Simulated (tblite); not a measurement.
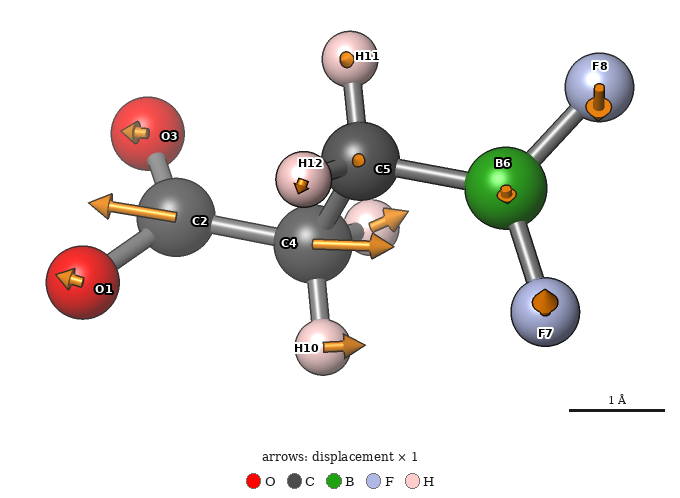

A relaxation of C$_{3}$H$_{4}$BF$_{2}$O$_{2}$ (multiplicity 2). The starting structure is drawn; orange arrows show the displacements, at their true length. The two geometries are superimposed by the best rigid fit.

The picture is a ball-and-stick view, seen at a tilt.

Theory: tblite, GFN2-xTB geometry optimisation, gas phase. 

> Which element moves most?

Carbon: up to 0.96 Å, against 0.56 Å for fluorine.

> What did the optimiser do to the structure, and how much energy did it gain?

A C atom moves most after the best rigid fit: 0.96 Å. By element the largest moves are C 0.96 Å, F 0.56 Å, H 0.46 Å, O 0.32 Å, B 0.23 Å. Among the contacts that change: C–C 1.498 → 3.342 Å, B–C 2.574 → 1.678 Å, C–O 1.386 → 1.143 Å, B–F 1.453 → 1.342 Å. Bonds break, among them: C–C (1.50 → 3.34 Å). Among the angles between lasting bonds that change: O–C–O 120.9° → 180.0°, C–C–B 111.2° → 64.2°, C–C–H 109.2° → 118.8°. After 103 geometry steps the energy has fallen by 53.8 kcal/mol. Cost: 0.39 s on 1 thread of Arm Neoverse V2, with other jobs on the host.
